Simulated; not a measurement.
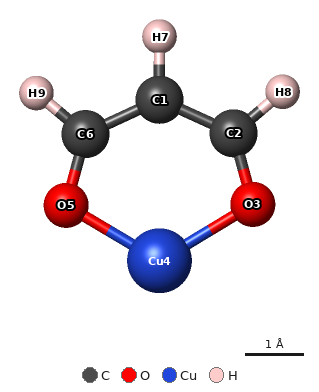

This is the input geometry for a relaxation of C$_{3}$H$_{3}$CuO$_{2}$. A ball-and-stick model, seen face on.

The start comes from PBE-D4/def2-SVP.

The calculation used an electronic-structure code, RKS PBE0-D4/def2-TZVP.

Input
```yaml
crystal:
  periodic: [false, false, false]
  atoms:
    - {symbol: C, position_ang: [0.539256, 0.216567, 0.398519]}
    - {symbol: C, position_ang: [0.618576, -1.148901, 0.015608]}
    - {symbol: O, position_ang: [-0.183171, -1.849576, -0.705880]}
    - {symbol: Cu, position_ang: [-1.584036, -0.672608, -1.207034]}
    - {symbol: O, position_ang: [-1.511693, 1.121336, -0.594304]}
    - {symbol: C, position_ang: [-0.435233, 1.207148, 0.104385]}
    - {symbol: H, position_ang: [1.372937, 0.565723, 1.028781]}
    - {symbol: H, position_ang: [1.512099, -1.701623, 0.397494]}
    - {symbol: H, position_ang: [-0.240234, 2.215733, 0.545331]}
basis:
  gaussian: {orbitals: def2-TZVP}
hamiltonian: {xc: pbe0, dispersion: d4}
relax: {f_tol: 0.005, max_steps: 150}
```

Command:
```bash
dft run in.yaml --threads 4 --pin off --events-out ev --progress --plain --max-ram 11315MiB
```

> Predict the outcome.

After 6 accepted moves (7 points after the start) the energy has fallen by 0.071 eV. Largest force component: 1.1 eV/Å at the start, 0.00079 eV/Å at the end. The line search rejected the trial step at point 3 of the run, counted from 0. The largest move after the best rigid fit is that of Cu4, 0.062 Å. Largest moves by element: Cu 0.062 Å, O 0.045 Å, H 0.034 Å, C 0.023 Å. Some distances before and after: C1–Cu4 2.807 → 2.879 Å, C2–O3 1.286 → 1.264 Å, C1–C2 1.420 → 1.402 Å, C1–H7 1.102 → 1.084 Å. Among the angles between lasting bonds that change: O3–Cu4–O5 118.2° → 112.6°, C2–O3–Cu4 105.7° → 108.9°.

Final geometry:

```xyz
9

C     0.5472    0.2199    0.4044
C     0.6160   -1.1269    0.0210
O    -0.1770   -1.8083   -0.6891
Cu   -1.6309   -0.6922   -1.2425
O    -1.4765    1.0973   -0.5797
C    -0.4204    1.1903    0.1082
H     1.3670    0.5632    1.0242
H     1.4941   -1.6733    0.3955
H    -0.2310    2.1837    0.5409
```

After the run, drawn alike:

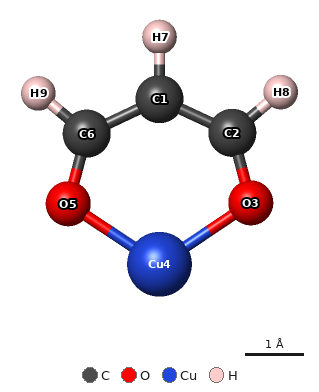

Run time: the PBE0-D4/def2-TZVP relaxation behind this (9 atoms in its input) needed 53 s of wall time on 4 threads of Arm Neoverse V1. The host was shared, and the program was a development build.
